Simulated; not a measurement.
# SnO (model cell, started as wurtzite): a soft mode frozen in

Wanted: the energy along a soft mode of SnO (model cell, started as wurtzite) and the structure at the end.

Program: an electronic-structure code. Level of theory: DFT PBEsol, scalar-relativistic, plane waves, PAW. Results are calculated unless marked as measured.

The structure was built from a prototype and need not be the compound's stable phase.

**1. Starting point**

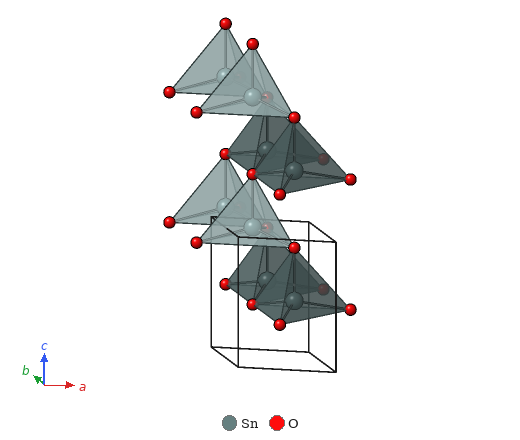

The cell as given, slightly off an axis (tin teal, oxygen red). 1×2×2 cells are drawn. Some periodic images of atoms are drawn too.

**2. The dispersion**

The cell comes from relaxations at this level that are not shown. Stability and thermal properties need the whole zone. Linear response on a 3×3×2 q mesh gives force constants as far as a supercell of that size would, and the tensors from the zone-centre run are typed in so that the long-range dipole term is interpolated apart.

File input.yaml:

```yaml
crystal:
  lattice:
    - [4.0871304594, 3.0745e-06, 0.0]
    - [-2.0435678923, 3.5395572692, 0.0]
    - [0.0, 0.0, 5.3898076816]
  atoms:
    - { symbol: Sn, position: [0.3333333333, 0.6666666667, -0.0163155363] }
    - { symbol: Sn, position: [0.6666666667, 0.3333333333, 0.4836844637] }
    - { symbol: O, position: [0.3333333333, 0.6666666667, 0.3913155363] }
    - { symbol: O, position: [0.6666666667, 0.3333333333, 0.8913155363] }
kpoints:
  mp_grid: { grid: [9, 9, 4] }
hamiltonian:
  xc: pbesol
scf:
  occupations: { method: fixed }
output:
  eigenvalues: true
phonons:
  method: dfpt
  qmesh: [3, 3, 2]
  temperatures: { t_max: 1000, t_step: 50 }
  qpath:
    path:
      - [[0.0, 0.0, 0.0], [0.5, 0.0, 0.0], [0.33333333, 0.33333333, 0.0], [0.0, 0.0, 0.0], [0.0, 0.0, 0.5], [0.5, 0.0, 0.5], [0.33333333, 0.33333333, 0.5], [0.0, 0.0, 0.5]]
      - [[0.5, 0.0, 0.5], [0.5, 0.0, 0.0]]
      - [[0.33333333, 0.33333333, 0.5], [0.33333333, 0.33333333, 0.0]]
    npoints: 10
  non_analytic_term:
    high_frequency_dielectric_tensor: [[11.383, 0.0, 0.0], [0.0, 11.383, 0.0], [0.0, 0.0, 11.5037]]
    born_effective_charges:
      - { species: Sn, tensor: [[2.3925, 0.0, 0.0], [0.0, 2.3925, 0.0], [0.0, 0.0, 3.1914]] }
      - { species: Sn, tensor: [[2.3925, 0.0, 0.0], [0.0, 2.3925, 0.0], [0.0, 0.0, 3.1914]] }
      - { species: O, tensor: [[-2.3925, 0.0, 0.0], [0.0, -2.3925, 0.0], [0.0, 0.0, -3.1914]] }
      - { species: O, tensor: [[-2.3925, 0.0, 0.0], [0.0, -2.3925, 0.0], [0.0, 0.0, -3.1914]] }
    source: "zone-centre run at this cell"
```

The run is started by

```sh
$ dft run input.yaml --threads 4 --pin off --max-ram 7168MiB --backend cpu --events-out ev --progress --plain --runs-dir out
```

Numbers of over 12 decimals in the logs are rounded to 6 here.

Log:

```text
Warning: phonons: the dynamical matrix that this run interpolates holds no multipole term above the dipole-dipole one, and a site of this crystal is no centre of inversion, so its interpolated transverse optical and acoustic branches and sound speeds can stay off near Gamma, and the density of states and the thermodynamics with them. What a run solves at a wave vector of phonons.qpoints, Gamma apart, where the deck admits one, is free of this, and under fd what a larger phonons.supercell samples
Engine: dft, aarch64-unknown-linux-gnu
Pseudopotentials: kind: paw
Pseudopotential: Sn, paw, valence charge 14, recommended cutoff 420 eV (normal), Sn.paw
Pseudopotential: O, paw, valence charge 6, recommended cutoff 420 eV (normal), O.paw
Functional definition: PBEsol
  exchange = pbesol_x
  correlation = pbesol_c
Crystal: 4 atoms, lattice volume = 77.972 Å³
Basis set: ecut = 420 eV, 1555 PW (Γ), exchange–correlation on 60×60×80 points (8 copies of the dense FFT grid, shifted against one another)
Bands: 24, of which v1, the nominal top of the filled ones, is band 20 counted from 1 (19 counted from 0)
Symmetry: 12 space group operations
k-points: 36 of 324 (time reversal used)
Non-local potential: Sn, projectors of the file, l = 0: 2, l = 1: 2, l = 2: 2, l = 3: 2
Non-local potential: O, projectors of the file, l = 0: 2, l = 1: 2, l = 2: 1
PAW form: soft (Blöchl's): semilocal exchange-correlation on the pseudo side does not see the compensation charge
PAW frozen core: Sn, regenerated for the run's functional, and the local potential with it (the file was generated under x = pbe(κ = 0.804, μ = 0.219515), c = pbe(β = 0.066725))
PAW frozen core: O, regenerated for the run's functional, and the local potential with it (the file was generated under x = pbe(κ = 0.804, μ = 0.219515), c = pbe(β = 0.066725))
PAW one-centre angular grid: Sn, 590 points (default); XC on 64 Gauss nodes
PAW one-centre angular grid: O, 110 points (default); XC on 64 Gauss nodes
Initial density: superposition of atomic densities (neutral atoms: chi_scale 0, normalization atom), corrected by the library's trained network
Initial wavefunctions: pseudopotential atomic-orbital guess
Functional: x = pbesol(κ = 0.804, μ = 0.123457), c = pbesol(β = 0.046)
SCF iter   1: F=—  HF=-13019.702978 eV  |F-HF|=—  |Δ(HF+E_count)|=         —  Δρ=2.15e-2  dr2=3.60e-1  ethr=1.77e-3  ⟨swp⟩=5.0  Hψ=3394  notcnv=0  defer=69
preconditioner: auto → Resta (q_TF=auto, 2.441 Å⁻¹)  ε∞=3.4  [insulator: Δε(μ)=1.103 eV  Ē_g=17.092 eV  n_scr=22 (ndim 8)  ℏωp=26.6 eV  f_vac=0.057  ε∞_Penn≈3.4]
SCF iter   2: F=—  HF=-13019.655994 eV  |F-HF|=—  |Δ(HF+E_count)|=   4.70e-2  Δρ=1.36e-2  dr2=1.16e-1  ethr=9.00e-4  ⟨swp⟩=2.0  Hψ=1552  notcnv=0  defer=66
SCF iter   3: F=—  HF=-13019.632164 eV  |F-HF|=—  |Δ(HF+E_count)|=   2.38e-2  Δρ=1.77e-3  dr2=1.28e-3  ethr=2.91e-4  ⟨swp⟩=2.0  Hψ=1141  notcnv=0  defer=69
SCF iter   4: F=—  HF=-13019.632205 eV  |F-HF|=—  |Δ(HF+E_count)|=   4.14e-5  Δρ=4.41e-4  dr2=2.01e-4  ethr=3.21e-6  ⟨swp⟩=2.1  Hψ=1618  notcnv=0  defer=70
SCF iter   5: F=—  HF=-13019.632186 eV  |F-HF|=—  |Δ(HF+E_count)|=   1.92e-5  Δρ=1.66e-4  dr2=2.06e-5  ethr=5.04e-7  ⟨swp⟩=2.0  Hψ=1584  notcnv=0  defer=67
SCF iter   6: F=—  HF=-13019.632180 eV  |F-HF|=—  |Δ(HF+E_count)|=   6.17e-6  Δρ=4.63e-5  dr2=2.10e-6  ethr=5.16e-8  ⟨swp⟩=2.0  Hψ=1560  notcnv=0
SCF iter   7: F=—  HF=-13019.632183 eV  |F-HF|=—  |Δ(HF+E_count)|=   2.93e-6  Δρ=1.28e-5  dr2=1.71e-7  ethr=5.24e-9  ⟨swp⟩=2.2  Hψ=1087  notcnv=0
SCF iter   8: F=—  HF=-13019.632183 eV  |F-HF|=—  |Δ(HF+E_count)|=   1.76e-9  Δρ=3.63e-6  dr2=1.32e-8  ethr=4.27e-10  ⟨swp⟩=3.0  Hψ=1634  notcnv=0
SCF iter   9: F=—  HF=-13019.632183 eV  |F-HF|=—  |Δ(HF+E_count)|=   2.20e-9  Δρ=3.88e-7  dr2=1.10e-10  ethr=3.30e-11  ⟨swp⟩=3.0  Hψ=1589  notcnv=0
SCF iter  10: F=-13019.632183 eV  HF=-13019.632183 eV  |F-HF|=1.82e-12  |Δ(HF+E_count)|=  8.00e-11  Δρ=6.03e-8  dr2=2.67e-12  ethr=1.00e-12  ⟨swp⟩=7.8  Hψ=5050  notcnv=0
SCF 1 converged in 10 iterations: F = -13019.632183 eV  dr2 = 2.67e-12
  greatest PAW one-centre occupation: 0.993 electrons in one spin orbital (limit 2), on the Sn atom at site 1 (counted from 0), in its partial waves of l = 2
NSCF: frozen V_eff on 36 k-points
NSCF: frozen V_eff on 163 k-points
DFPT response loops at q = (0, 0, 0) (fractional): preconditioner auto → Resta (q_TF=auto, 2.441 Å⁻¹)  ε∞=7.3 (no band partly filled); β = 1.00, the filter's whole step (`scf.mixing.beta` (0.50) is not read by the response loops at its default; to damp them type it under 1.00, their step now; it binds the ground state too); Broyden in place of MSR1
NSCF: frozen V_eff on 326 k-points
DFPT response loops at q = (0, 0, -0.5) (fractional): mixed as the last ones told, above
NSCF: frozen V_eff on 648 k-points
DFPT response loops at q = (0, 0.333333, 0) (fractional): mixed as the last ones told, above
NSCF: frozen V_eff on 648 k-points
DFPT response loops at q = (0, 0.333333, -0.5) (fractional): mixed as the last ones told, above
NSCF: frozen V_eff on 648 k-points
DFPT response loops at q = (0.333333, 0.333333, 0) (fractional): mixed as the last ones told, above
NSCF: frozen V_eff on 648 k-points
DFPT response loops at q = (0.333333, 0.333333, -0.5) (fractional): mixed as the last ones told, above
SCF converged after 10 iterations
Free energy (F): -13019.632183 eV
Harris-Foulkes:  -13019.632183 eV  (|F-HF|=1.82e-12)
Internal energy: -13019.632183 eV  (E = F + TS)
E sigma→0 (E₀):  -13019.632183 eV
Fermi energy:    8.443769 eV
--- Per-component energies (eV) ---
  E_band       = -231.655293
  E_kinetic    = 717.627438
  E_local      = -2671.002805  (includes V_loc(G=0)·N_el)
  E_nonlocal   = 34.403753
  E_hartree    = 1418.278628
  E_xc         = -905.341485
  E_vxc        = -381.427071  (∫ρ·V_xc dr)
  E_paw        = -8426.457870  (= ΣΔE_a)
  E_vpaw       = -767.818550  (= ΣTr[D̂ρ^β])
  E_aug_tail   = 0.004638  (compensation charges beyond the density's cutoff)
  E_ewald      = -3187.784735
  E_core_change = 0.640255  (= ΣΔE_core)
  E_smearing   = -0.000000  (= −TS)
  E_closure    = 0.000000  (closes the sum)
  Σ components = -13019.632183   (vs F -13019.632183, Δ=0.00e0)
--- Band table (eV; the first three rows and the last of 36) ---
  k-point 0: bands = [... 16 lower, 4.9177, 4.9548, 4.9548, 5.3138, 11.6651, 12.0545, 12.0545, 12.9614]
  k-point 1: bands = [... 16 lower, 4.8395, 4.8395, 5.5388, 5.8087, 11.3794, 12.0474, 12.0474, 12.6824]
  k-point 2: bands = [... 16 lower, 4.5459, 4.5459, 6.2620, 6.2620, 11.7097, 11.7097, 12.2322, 12.2322]
  k-point 35: bands = [... 16 lower, 4.7384, 4.7384, 8.4438, 8.4438, 9.7071, 9.7071, 10.8656, 10.8656]
--- Phonons (Γ-DFPT): 4 representative perturbations + reference (Σ response iterations 13) ---
  ASR residual: 1.455e-5 → 0.000e0 eV/Å²; symmetrization residual: 6.528e-6 eV/Å²
  ASR residual per site (eV/Å²): 1.45e-5 1.45e-5 1.23e-5 1.23e-5
  Γ frequencies (cm⁻¹): 0.00 0.00 0.00 40.48 40.48 102.97 102.97 123.93 203.96 203.96 249.23 270.67
--- Phonons (arbitrary-q DFPT): 6 irreducible q on the 3×3×2 mesh ---
  q = [0.0000, 0.0000, 0.0000] (star 1, of the zone-centre solve; hermiticity 7.66e-7, symmetrization 3.83e-7): -0.00 0.00 0.00 40.48 40.48 102.97 102.97 123.93 203.96 203.96 249.23 270.67
  q = [0.0000, 0.0000, -0.5000] (star 1, 4 solved perturbations in 412 linear systems a pass and spin channel, the states on 163 of 324 k-point pairs; hermiticity 1.10e-6, symmetrization 1.33e-6): 35.72 35.72 35.72 35.72 96.79 96.79 161.46 161.46 161.46 161.46 354.74 354.74
  q = [0.0000, 0.3333, 0.0000] (star 6, 12 solved perturbations in 3312 linear systems a pass and spin channel, the states on 324 of 324 k-point pairs; hermiticity 2.28e-6, symmetrization 1.55e-6): -203.56 -138.88 -44.34 39.48 95.29 103.39 116.79 128.29 147.58 225.35 244.29 264.80
  q = [0.0000, 0.3333, -0.5000] (star 6, 12 solved perturbations in 3312 linear systems a pass and spin channel, the states on 324 of 324 k-point pairs; hermiticity 1.81e-6, symmetrization 3.35e-6): -135.52 -135.52 63.13 63.13 97.09 97.09 130.49 130.49 160.28 160.28 337.60 337.60
  q = [0.3333, 0.3333, 0.0000] (star 2, 4 solved perturbations in 782 linear systems a pass and spin channel, the states on 324 of 324 k-point pairs; hermiticity 1.37e-6, symmetrization 9.10e-7): -286.64 -158.60 -38.61 -38.61 81.33 114.10 119.81 119.81 188.65 188.65 261.52 261.52
  q = [0.3333, 0.3333, -0.5000] (star 2, 4 solved perturbations in 782 linear systems a pass and spin channel, the states on 324 of 324 k-point pairs; hermiticity 1.49e-6, symmetrization 5.85e-7): -231.12 -231.12 65.74 65.74 99.26 99.26 140.29 140.29 204.12 204.12 332.63 332.63
  sum rule: each row above includes the acoustic sum rule's correction from the zone centre's row sums; it moved no ω² by more than (0.46 cm⁻¹)²
  mesh force constants: q→R imaginary residual 0.00e0; ASR residual 1.455e-5 → 0.000e0 eV/Å²; symmetrization residual 7.105e-15 eV/Å²
  interpolated dispersion: 94 rows × 12 modes
  density of states and harmonic sums: on the 18×18×12 q-mesh, interpolated from the force constants of a 3×3×2 supercell (with the dipole–dipole term of supplied tensors)
  largest difference from the sums on the solved wave vectors: F 5.38e-2 eV, S 6.79e-5 and C_V 1.67e-5 eV/K
  zero-point energy: 0.092269 eV/cell   skipped modes (ω ≤ 0): 587, of them read as no rigid motion or as one in doubt: 584 (2.336e0 modes/cell left out, lowest -286.64 cm⁻¹)   left out of the sums: 1.95e-1 of the cell's modes: C_V's classical limit lies that fraction below 3 k_B per atom; for a crystal, a wire or a layer, F and S can be off by more, and a phonons.interpolated_qmesh denser along its periods is the remedy for the sampling
```

It took 6.4 min on 4 threads of Arm Neoverse V2, shared host; peak memory 1.8 GiB; 25 min of CPU time.

A gap read on the k-mesh alone can miss the band edges.

Numbers from this step:

* gap on the k-mesh: 1.135 eV
* volume per atom: 19.49 Å³
* sum-rule residual before enforcement: 1.45e-5 eV/Å²
* lowest frequency on the path: -286.6 cm⁻¹
* point group: 6mm
* highest frequency on the path or at a solved wavevector: 390.5 cm⁻¹
* highest optical mode at the zone centre (no LO-TO term): 270.7 cm⁻¹
* lowest optical zone-centre mode: 40.48 cm⁻¹
* lowest mode on the q mesh (acoustic modes at Γ apart): -286.6 cm⁻¹

Frequencies (cm⁻¹) solved at each irreducible wavevector; negative means imaginary. Frequencies by wavevector, by row:

```
q in reciprocal lattice units  star  mode 1  mode 2  mode 3  mode 4  mode 10  mode 11  mode 12
                        0 0 0     1       0       0       0    40.5      204    249.2    270.7
                     0 0 -0.5     1    35.7    35.7    35.7    35.7    161.5    354.7    354.7
                   0 0.3333 0     6  -203.6  -138.9   -44.3    39.5    225.3    244.3    264.8
                0 0.3333 -0.5     6  -135.5  -135.5    63.1    63.1    160.3    337.6    337.6
              0.3333 0.3333 0     2  -286.6  -158.6   -38.6   -38.6    188.7    261.5    261.5
           0.3333 0.3333 -0.5     2  -231.1  -231.1    65.7    65.7    204.1    332.6    332.6
```

Interpolated from a 3×3×2 q mesh, with the LO-TO term (at Γ the limit along the path; where Γ stands inside the path, tables give the limit on arrival). The phonon branches at the labelled points (cm⁻¹):

```
    point  branch 1  branch 2  branch 3  branch 4  branch 9  branch 10  branch 11  branch 12
        Γ         0         0         0        40       204        249        271        294
        M      -238      -165       -72        48       150        218        244        259
        K      -287      -159       -39       -39       189        189        262        262
        Γ         0         0         0        40       204        249        271        294
        A        36        36        36        36       162        162        355        355
        L      -174      -174        72        72       163        163        336        336
        H      -231      -231        66        66       204        204        333        333
        A        36        36        36        36       162        162        355        355
jump to L      -174      -174        72        72       163        163        336        336
        M      -238      -165       -72        48       150        218        244        259
jump to H      -231      -231        66        66       204        204        333        333
        K      -287      -159       -39       -39       189        189        262        262
```

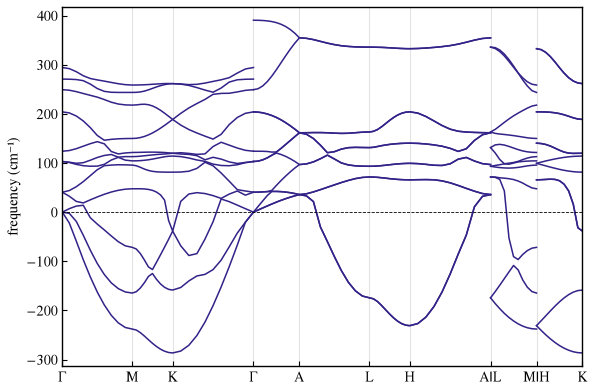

Phonon branches along the path.

Symmetry leaves 6 wavevectors to solve. The lowest mode among them, the acoustic zeros apart, lies at q = (0.333, 0.333, 0) and is imaginary, 286.6i cm⁻¹, so the energy falls along it.

**3. The mode frozen in, largest atomic shift 0 Å**

The mode followed lies at q = (0.333, 0.333, 0) with frequency 286.6i cm⁻¹, the softest among the wavevectors solved. At small amplitude the distorted cell has space group no. 185 by a symmetry search on the positions. The undistorted cell that holds it gives the zero of energy on the same k mesh.

System of this step: SnO (model cell, started as wurtzite). It takes space group P6_3mc (No. 186, hexagonal). The conventional cell has a = 4.087 Å, b = 4.087 Å, c = 5.390 Å, α = 90.00°, β = 90.00°, γ = 120.00°. Sn has 4 O at 2.20 to 2.41 Å nearest. O has 4 Sn at 2.20 to 2.41 Å nearest. Farther neighbours and most contacts between anions are not listed.

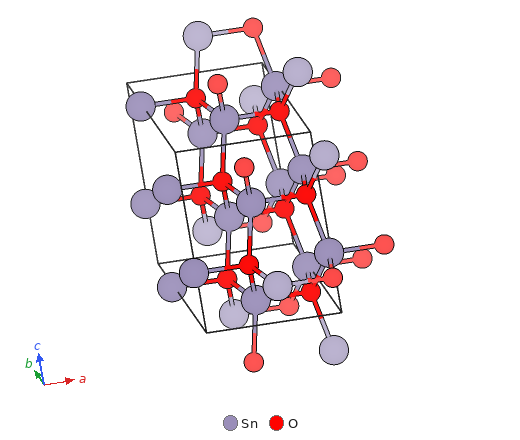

The cell of this step (tin purple, oxygen red). Some periodic images of atoms are drawn too.

File input.yaml:

```yaml
crystal:
  lattice:
    - [0.0, 0.0, 5.3898076816]
    - [6.1306930265, 3.5395634182, 0.0]
    - [-5.3252e-06, 7.0791176129, 0.0]
  atoms:
    - { symbol: Sn, position: [0.9836844637, 1.0, 0.3333333333] }
    - { symbol: Sn, position: [0.9836844637, 0.3333333333, 0.6666666667] }
    - { symbol: Sn, position: [0.9836844637, 0.6666666667, 1.0] }
    - { symbol: Sn, position: [0.4836844637, 0.3333333333, 1.0] }
    - { symbol: Sn, position: [0.4836844637, 0.6666666667, 0.3333333333] }
    - { symbol: Sn, position: [0.4836844637, 0.0, 0.6666666667] }
    - { symbol: O, position: [0.3913155363, 1.0, 0.3333333333] }
    - { symbol: O, position: [0.3913155363, 0.3333333333, 0.6666666667] }
    - { symbol: O, position: [0.3913155363, 0.6666666667, 1.0] }
    - { symbol: O, position: [0.8913155363, 0.3333333333, 1.0] }
    - { symbol: O, position: [0.8913155363, 0.6666666667, 0.3333333333] }
    - { symbol: O, position: [0.8913155363, 0.0, 0.6666666667] }
kpoints:
  mp_grid: { grid: [6, 6, 6] }
hamiltonian:
  xc: pbesol
scf:
  occupations: { method: gaussian, width: 0.02 }
output:
  forces: true
  stress: true
  eigenvalues: true
```

Log:

```text
[...]
Crystal: 12 atoms, lattice volume = 233.917 Å³
Basis set: ecut = 420 eV, 4585 PW (Γ), exchange–correlation on 80×96×96 points (8 copies of the dense FFT grid, shifted against one another)
Bands: 72, of which v1, the nominal top of the filled ones, is band 60 counted from 1 (59 counted from 0)
Symmetry: 36 space group operations
[...]
k-point 0: bands = [... 56 lower, 8.0341, 8.0341, 8.0341, 8.0341, 10.6581, 10.6581, 11.4664, 11.4664, ... 5 higher]
  k-point 1: bands = [... 56 lower, 7.6366, 7.6686, 8.0956, 8.1276, 10.2369, 10.4101, 11.2941, 11.3033, ... 5 higher]
  k-point 2: bands = [... 56 lower, 7.0357, 7.2235, 7.7734, 7.8634, 9.8099, 10.2437, 10.8931, 11.1180, ... 5 higher]
  k-point 27: bands = [... 56 lower, 7.2982, 7.2982, 7.2982, 7.2982, 9.8364, 9.8364, 9.8364, 9.8364, ... 5 higher]
[key lines of the parts left out:]
SCF converged after 8 iterations
Free energy (F): -39058.887196 eV
Fermi energy:    8.963287 eV
P = ⅓ Tr σ = 0.0425 GPa (0.425 kbar)
```

The job ended after 8.7 s (4 threads; peak memory 0.89 GiB; 34 s of CPU time).

This step gave:

| Item | Value |
| --- | --- |
| pressure | 0.04252 GPa |
| gap on the k-mesh | 1.037 eV |
| energy from the undistorted cell | 0 meV/atom |

At this level the gap is 1.04 eV on the k-mesh of the self-consistent run, which can miss the band edges.

**4. The mode frozen in, largest atomic shift 0.32 Å**

The atoms are moved along the unstable eigenvector, the largest shift by 0.32 Å, with the cell fixed.

File input.yaml:

```yaml
crystal:
  lattice:
    - [0.0, 0.0, 5.3898076816]
    - [6.1306930265, 3.5395634182, 0.0]
    - [-5.3252e-06, 7.0791176129, 0.0]
  atoms:
    - { symbol: Sn, position: [0.9836844616, 0.999163411, 0.3333333357] }
    - { symbol: Sn, position: [0.9836844616, 0.333333331, 0.6675032556] }
    - { symbol: Sn, position: [0.9836844679, 0.6675032276, 0.9991634087] }
    - { symbol: Sn, position: [0.4836844616, 0.3333333357, 0.999163411] }
    - { symbol: Sn, position: [0.4836844616, 0.6675032556, 0.333333331] }
    - { symbol: Sn, position: [0.4836844679, -0.0008365609, 0.667503258] }
    - { symbol: O, position: [0.3913156603, 0.9547967316, 0.3333342586] }
    - { symbol: O, position: [0.3913156603, 0.333332408, 0.7118699351] }
    - { symbol: O, position: [0.3913152882, 0.7118692206, 0.9547958063] }
    - { symbol: O, position: [0.8913156603, 0.3333342586, 0.9547967316] }
    - { symbol: O, position: [0.8913156603, 0.7118699351, 0.333332408] }
    - { symbol: O, position: [0.8913152882, -0.0452025539, 0.7118708604] }
kpoints:
  mp_grid: { grid: [6, 6, 6] }
hamiltonian:
  xc: pbesol
scf:
  occupations: { method: gaussian, width: 0.02 }
output:
  forces: true
  stress: true
  eigenvalues: true
```

Log:

```text
[...]
k-point 0: bands = [... 56 lower, 7.5847, 7.5847, 7.8939, 7.8939, 10.0579, 10.6948, 11.2506, 11.2506, ... 5 higher]
  k-point 1: bands = [... 56 lower, 7.2756, 7.3471, 7.9375, 7.9584, 9.8359, 10.5929, 10.9165, 11.2276, ... 5 higher]
  k-point 2: bands = [... 56 lower, 6.6676, 6.9993, 7.8095, 7.8479, 9.6307, 10.5030, 10.5681, 11.0574, ... 5 higher]
  k-point 27: bands = [... 56 lower, 7.0493, 7.0493, 7.0493, 7.0493, 9.7761, 9.7761, 9.7761, 9.7761, ... 5 higher]
[key lines of the parts left out:]
SCF converged after 8 iterations
Free energy (F): -39059.769349 eV
Fermi energy:    8.751038 eV
P = ⅓ Tr σ = 1.1849 GPa (11.849 kbar)
```

Elapsed: 8.5 s, on 4 threads; peak memory 0.9 GiB; 33 s of CPU time.

This step gave:

```yaml
pressure: 1.185 GPa
gap_on_the_k_mesh: 1.478 eV
energy_from_the_undistorted_cell: -73.51 meV/atom
```

The energy, extrapolated to zero smearing, is -73.51 meV/atom against the undistorted cell.

The run ends at a pressure of 1.18 GPa, with forces up to 0.75 eV/Å.

[end of part 1 of 2]

[Logs are printed without paths, hosts, clocks, repeated set-up lines and the standing remarks that a program may print on its own settings, such as how far it seeks lower states.]

[Hosts, paths, dates, database ids (printed as entryN), source tags and the programs' standing remarks are cut or masked in the printed files.]
